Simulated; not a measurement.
# C₂H₃CuN, charge +1: a pair, distance and angle

A grid of calculations on C2H3CuN, charge +1, to see where the energy is lowest and how it rises around there.

The runs use an electronic-structure code; RHF/def2-SVPD.

### Step 1. The starting structure

7 atoms, charge 1, spin multiplicity 1.

Atoms are counted from 1 here; the program's logs count them from 0.

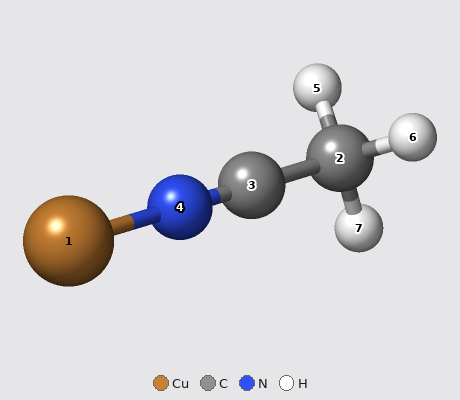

The starting geometry (copper orange, carbon grey, nitrogen blue, hydrogen white); atoms are numbered from 1 in the order of the file.

As a file:

```xyz
7

Cu   -1.03731    0.00215   -3.21216
C     0.32353   -0.00063    0.99949
C    -0.12268    0.00015   -0.37227
N    -0.48277    0.00080   -1.48287
H     1.13786   -0.74117    1.12803
H     0.70038    1.00536    1.27157
H    -0.51911   -0.26666    1.66821
```

This geometry comes from a loose relaxation at PBE in a small basis, which is not shown.

### Step 2. Relaxing the molecule

Input file input.yaml:

```yaml
crystal:
  periodic: [false, false, false]
  atoms:
    - { symbol: Cu, position_ang: [-1.037311, 0.002151, -3.212164] }
    - { symbol: C, position_ang: [0.323531, -0.000626, 0.999494] }
    - { symbol: C, position_ang: [-0.12268, 0.000153, -0.372271] }
    - { symbol: "N", position_ang: [-0.482767, 0.000798, -1.482871] }
    - { symbol: H, position_ang: [1.137857, -0.741171, 1.12803] }
    - { symbol: H, position_ang: [0.700376, 1.005358, 1.271569] }
    - { symbol: H, position_ang: [-0.519106, -0.266662, 1.668213] }
total_charge: 1
basis:
  gaussian: { orbitals: def2-SVPD }
hamiltonian:
  xc: hf
output:
  forces: true
relax:
  f_tol: 0.003
  max_steps: 120
```

Started as:

```
dft run input.yaml --threads 1 --pin off --max-ram 2560MiB --backend cpu --events-out ev --progress --plain --runs-dir out
```

Standard output, cut to the lines that bear on the results:

```text
Warning: RAYON_NUM_THREADS=1 ignored (pool sized by the plan → 1); use --threads N
[...]
Functional definition: HF
[...]
1311 factors; integrals over basis functions are off by at most 3.3e-4 eV
[...]
mean field -48173.72827904 eV, -1770.3518609288 hartree, gradient 7.5e-5 eV, S^2 0.000000; 0 other end points of the search recorded, 0 dependent functions left out
[...]
reference -48173.72827904 eV, -1770.3518609288 hartree; 25, 25 occupied and 93, 93 virtual orbitals, 1311 factors
relax step   1: F+E_penalty+E_count = -48173.72827904 eV  Δ(F+E_penalty+E_count) = +0.000e0 eV  max|allowed force component| = 6.891e0 eV/Å  Δτ_max = 0.0000 Å  (43 SCF iters, accepted)
[...]
relax step   6: F+E_penalty+E_count = -48174.04640494 eV  Δ(F+E_penalty+E_count) = -1.447e-4 eV  max|allowed force component| = 1.747e-2 eV/Å  Δτ_max = 0.0034 Å  (45 SCF iters, accepted)
[...]
relax step   7: F+E_penalty+E_count = -48174.04643261 eV  Δ(F+E_penalty+E_count) = -2.767e-5 eV  max|allowed force component| = 1.822e-3 eV/Å  Δτ_max = 0.0025 Å  (45 SCF iters, accepted)
1311 factors; integrals over basis functions are off by at most 3.2e-4 eV
mean field -48174.04643261 eV, -1770.3635528570 hartree, gradient 1.4e-5 eV, S^2 0.000000; 1 other end points of the search recorded, 0 dependent functions left out
[...]
reference -48174.04643261 eV, -1770.3635528570 hartree; 25, 25 occupied and 93, 93 virtual orbitals, 1311 factors
Total energy: -48174.04643261 eV, -1770.3635528570 hartree
Atom 0 at    -1.084061     0.002172    -3.351272 Å, force    -0.000671    -0.000033    -0.000020 eV/Å
Atom 1 at     0.334572    -0.000650     1.033132 Å, force     0.000931    -0.000009     0.001822 eV/Å
Atom 2 at    -0.117306     0.000188    -0.360092 Å, force    -0.001039     0.000010    -0.001534 eV/Å
Atom 3 at    -0.466463     0.000845    -1.436660 Å, force     0.001565     0.000047     0.000487 eV/Å
Atom 4 at     1.133115    -0.730912     1.147786 Å, force     0.000037    -0.000288    -0.000347 eV/Å
Atom 5 at     0.701543     0.991346     1.288808 Å, force    -0.000123     0.000407    -0.000290 eV/Å
Atom 6 at    -0.501500    -0.262989     1.678297 Å, force    -0.000700    -0.000134    -0.000117 eV/Å
Dipole moment:     0.009949     0.000027     0.027902 e Å
```

Wall time 32 s (1 thread of Intel Xeon at 2.70GHz, shared host); peak memory 0.27 GiB.

Along the way:

```csv
step,energy from step 1 (eV),largest force component (eV/Å)
1,0.0000,6.8909
2,-0.2232,1.3856
3,-0.3097,0.3597
4,-0.3180,0.0474
5,-0.3180,0.1581
6,-0.3181,0.0175
7,-0.3182,0.0018
```

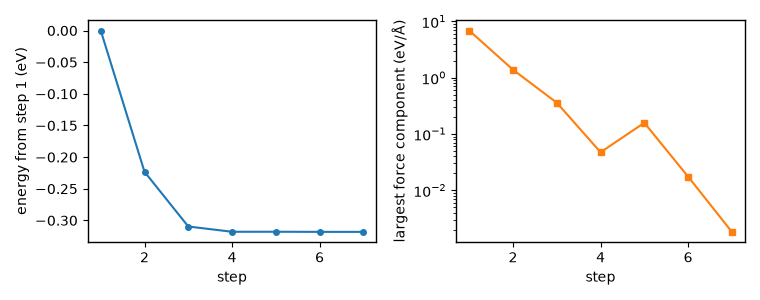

Energy and force, step by step.

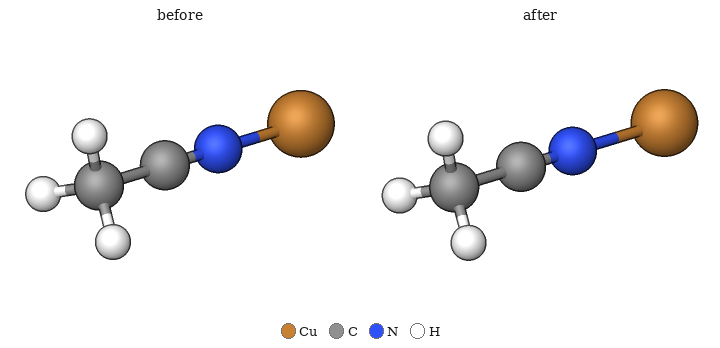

Before and after, at one scale.

Distances of close pairs at the start and the end, largest changes first:

```csv
bond,before (Å),after (Å),change (Å)
Cu1–N4,1.816,2.012,+0.196
C3–N4,1.168,1.132,-0.036
C2–C3,1.443,1.465,+0.022
C2–H5,1.108,1.088,-0.020
C2–H6,1.108,1.088,-0.020
C2–H7,1.108,1.088,-0.020
```

### Step 3. The part C2H3N alone, at the geometry typed

Input file input.yaml:

```yaml
crystal:
  periodic: [false, false, false]
  atoms:
    - { symbol: C, position_ang: [0.334572, -0.00065, 1.033132] }
    - { symbol: C, position_ang: [-0.117306, 0.000188, -0.360092] }
    - { symbol: "N", position_ang: [-0.466463, 0.000845, -1.43666] }
    - { symbol: H, position_ang: [1.133115, -0.730912, 1.147786] }
    - { symbol: H, position_ang: [0.701543, 0.991346, 1.288808] }
    - { symbol: H, position_ang: [-0.5015, -0.262989, 1.678297] }
basis:
  gaussian: { orbitals: def2-SVPD }
hamiltonian:
  xc: hf
output:
  forces: true
```

Started as:

```
dft run input.yaml --threads 1 --pin off --max-ram 2560MiB --backend cpu --events-out ev --progress --plain --runs-dir out
```

Standard output, cut to the lines that bear on the results:

```text
Warning: RAYON_NUM_THREADS=1 ignored (pool sized by the plan → 1); use --threads N
[...]
[... 1 set-up line as earlier in the session ...]
[...]
839 factors; integrals over basis functions are off by at most 9.0e-4 eV
[...]
mean field -3587.28997658 eV, -131.8304750869 hartree, gradient 1.6e-5 eV, S^2 0.000000; 0 other end points of the search recorded, 0 dependent functions left out
[...]
reference -3587.28997658 eV, -131.8304750869 hartree; 11, 11 occupied and 73, 73 virtual orbitals, 839 factors
Total energy: -3587.28997658 eV, -131.8304750869 hartree
Atom 0 at     0.334572    -0.000650     1.033132 Å, force    -0.026630     0.000074    -0.084163 eV/Å
Atom 1 at    -0.117306     0.000188    -0.360092 Å, force    -0.004722     0.000030    -0.014094 eV/Å
Atom 2 at    -0.466463     0.000845    -1.436660 Å, force    -0.046301     0.000068    -0.142731 eV/Å
Atom 3 at     1.133115    -0.730912     1.147786 Å, force    -0.004649     0.032364     0.090276 eV/Å
Atom 4 at     0.701543     0.991346     1.288808 Å, force     0.014524    -0.044080     0.084001 eV/Å
Atom 5 at    -0.501500    -0.262989     1.678297 Å, force     0.067778     0.011543     0.066710 eV/Å
Dipole moment:     0.267777    -0.000500     0.825613 e Å
```

Wall time 0.97 s (1 thread of Intel Xeon at 2.70GHz, shared host); peak memory 0.12 GiB.

### Step 4. The part Cu+ alone, at the geometry typed

Input file input.yaml:

```yaml
crystal:
  periodic: [false, false, false]
  atoms:
    - { symbol: Cu, position_ang: [-1.084061, 0.002172, -3.351272] }
total_charge: 1
basis:
  gaussian: { orbitals: def2-SVPD }
hamiltonian:
  xc: hf
```

Started as:

```
dft run input.yaml --threads 1 --pin off --max-ram 2560MiB --backend cpu --events-out ev --progress --plain --runs-dir out
```

Standard output:

```text
Warning: RAYON_NUM_THREADS=1 ignored (pool sized by the plan → 1); use --threads N
Engine: dft, x86_64-unknown-linux-gnu
[... 1 set-up line as earlier in the session ...]
  exchange = exact_x
  correlation = 0
257 factors; integrals over basis functions are off by at most 1.4e-4 eV
mean field evaluation 1: about -44569.7916 eV, gradient 9.8e1 eV
mean field evaluation 2: about -44569.8003 eV, gradient 9.8e1 eV
mean field evaluation 4: about -44584.7215 eV, gradient 4.4e0 eV
mean field evaluation 8: about -44584.7490 eV, gradient 1.8e-5 eV
mean field -44584.74898740 eV, -1638.4593046585 hartree, gradient 3.8e-5 eV, S^2 0.000000; 0 other end points of the search recorded, 0 dependent functions left out
reference -44584.74898740 eV, -1638.4593046585 hartree; 14, 14 occupied and 20, 20 virtual orbitals, 257 factors
Total energy: -44584.74898740 eV, -1638.4593046585 hartree
```

Wall time 0.22 s (1 thread of Intel Xeon at 2.70GHz, shared host); peak memory 0.07 GiB.

### Step 5. Setting up the map

First coordinate, distance N4···Cu1: 15 values from 1.690 to 3.690 Å. Second coordinate, turn of Cu1 about N4: 15 values from −60.0 °.

Nothing else is relaxed (both partners rigid). Energies count from the ion and the molecule far apart, frozen as in the relaxed pair, each in its own basis (no counterpoise correction).

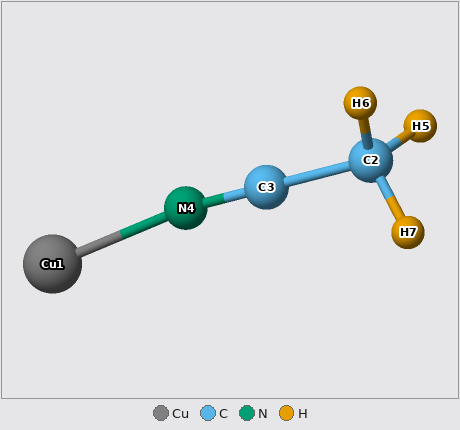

The geometry at distance N4···Cu1 = 1.921 Å, turn of Cu1 about N4 = 8.6°.

Of the runs on the grid, 3 are shown in the steps below; the others differ only in the two coordinates.

### Step 6. Grid point distance N4···Cu1 = 1.921 Å, turn of Cu1 about N4 = 8.6°

Input file input.yaml:

```yaml
crystal:
  periodic: [false, false, false]
  atoms:
    - { symbol: Cu, position_ang: [-1.319186, -0.039385, -3.157556] }
    - { symbol: C, position_ang: [0.334572, -0.00065, 1.033132] }
    - { symbol: C, position_ang: [-0.117306, 0.000188, -0.360092] }
    - { symbol: "N", position_ang: [-0.466463, 0.000845, -1.43666] }
    - { symbol: H, position_ang: [1.133115, -0.730912, 1.147786] }
    - { symbol: H, position_ang: [0.701543, 0.991346, 1.288808] }
    - { symbol: H, position_ang: [-0.5015, -0.262989, 1.678297] }
total_charge: 1
basis:
  gaussian: { orbitals: def2-SVPD }
hamiltonian:
  xc: hf
output:
  forces: true
```

Started as:

```
dft run input.yaml --threads 1 --pin off --max-ram 2560MiB --backend cpu --events-out ev --progress --plain --runs-dir out
```

Standard output, cut to the lines that bear on the results:

```text
Warning: RAYON_NUM_THREADS=1 ignored (pool sized by the plan → 1); use --threads N
[...]
[... 1 set-up line as earlier in the session ...]
[...]
1202 factors; integrals over basis functions are off by at most 9.0e-4 eV
[...]
mean field -48174.00126772 eV, -1770.3618930779 hartree, gradient 2.0e-5 eV, S^2 0.000000; 0 other end points of the search recorded, 0 dependent functions left out
[...]
reference -48174.00126772 eV, -1770.3618930779 hartree; 25, 25 occupied and 93, 93 virtual orbitals, 1202 factors
Total energy: -48174.00126772 eV, -1770.3618930779 hartree
Atom 0 at    -1.319186    -0.039385    -3.157556 Å, force    -0.321876    -0.008311    -0.799917 eV/Å
Atom 1 at     0.334572    -0.000650     1.033132 Å, force     0.027157     0.004827    -0.010949 eV/Å
Atom 2 at    -0.117306     0.000188    -0.360092 Å, force     0.059873     0.006434     0.040876 eV/Å
Atom 3 at    -0.466463     0.000845    -1.436660 Å, force     0.236089    -0.002781     0.780258 eV/Å
Atom 4 at     1.133115    -0.730912     1.147786 Å, force     0.003088    -0.001798    -0.003035 eV/Å
Atom 5 at     0.701543     0.991346     1.288808 Å, force     0.001963     0.003281    -0.003189 eV/Å
Atom 6 at    -0.501500    -0.262989     1.678297 Å, force    -0.006293    -0.001652    -0.004044 eV/Å
Dipole moment:    -0.042641    -0.010779     0.104171 e Å
```

Run time: 3.6 s. Hardware: 1 thread of Intel Xeon at 2.70GHz, shared host; peak memory 0.23 GiB.

On the map this point reads −189 kJ/mol.

[end of part 1 of 2]
